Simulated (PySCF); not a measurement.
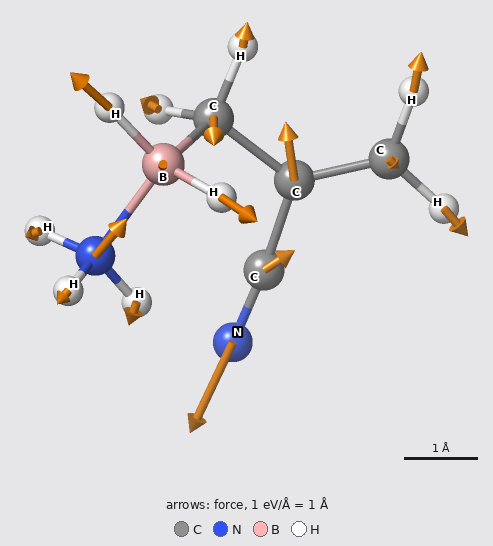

Starting geometry of C4H9BN2 with the computed forces as orange arrows. Style: ball-and-stick. Shown at a tilt.

The start comes from GFN2-xTB.

The calculation used PBE0-D3(BJ)/def2-SVP geometry optimisation, gas phase (PySCF 2.14.0, density-fitted response routines). 

Q: Is this structure relaxed? If not, where do the atoms go?

A: It isn't relaxed: the largest force vector, on an N atom, is 1.46 eV/Å. The final displacements have little in common with the starting forces (cosine between the two patterns 0.17). Over 5 geometry steps the energy falls by 10.3 kJ/mol. The atom that moves furthest after the best rigid fit is an H atom (0.16 Å). By element the largest moves are H 0.16 Å, N 0.15 Å, C 0.11 Å, B 0.04 Å. Near-neighbour distances that change, for instance: B–H 1.190 → 1.226 Å, C–C 1.411 → 1.438 Å, C–H 1.077 → 1.093 Å, B–C 1.647 → 1.632 Å. Bond angles that change, for instance: B–N–H 109.1° → 112.7°, C–B–N 106.5° → 109.7°, C–C–B 112.6° → 114.9°.

Time and hardware: the PBE0-D3(BJ)/def2-SVP geometry optimisation behind this (16 atoms in its input) took 2.3 min of wall time on one thread (processor not recorded).
